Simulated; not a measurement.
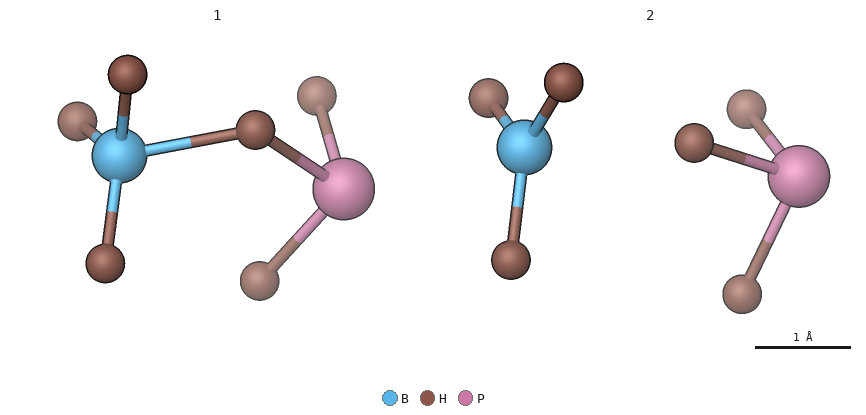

Two geometries of BPH₆, drawn at one scale. One is the start of a relaxation, the other its converged end. The picture is a ball-and-stick view, seen at a tilt.

The calculation used an electronic-structure code, RKS LDA/6-31G*. Set-up: no spin polarisation; force threshold 0.03 eV/Å; at most 50 steps.

Which one is relaxed?

Structure 1 is the relaxed one. The run was meant to prepare an end point of a later path (reaction) calculation, from a guessed geometry; whether the relaxed structure still is that end point isn't judged here. The atom that moves furthest after the best rigid fit is an H atom (0.55 Å). Largest moves by element: H 0.55 Å, B 0.33 Å, P 0.28 Å. Near-neighbour distances that change, for instance: B–P 3.093 → 2.542 Å, B–H 1.799 → 1.463 Å, H–P 1.444 → 1.508 Å, B–H 1.198 → 1.220 Å. New bonds form, among them: B–H (1.80 → 1.46 Å). Among the angles between lasting bonds that change: H–P–H 93.6° → 99.5°, H–B–H 119.6° → 116.3°. After 10 geometry steps the energy has fallen by 0.173 eV. The largest force component goes from 0.56 to 0.016 eV/Å.

The LDA/6-31G* relaxation behind this (8 atoms in its input) needed 8 s on one thread of Intel Xeon 6975P-C (Granite Rapids), with a peak memory of 0.12 GiB. Command: `dft run input.yaml --threads 1 --pin off --max-ram 2048MiB --backend cpu --events-out ev --progress --plain --runs-dir out`. The host was shared, so the time is rough. The program was a development build.
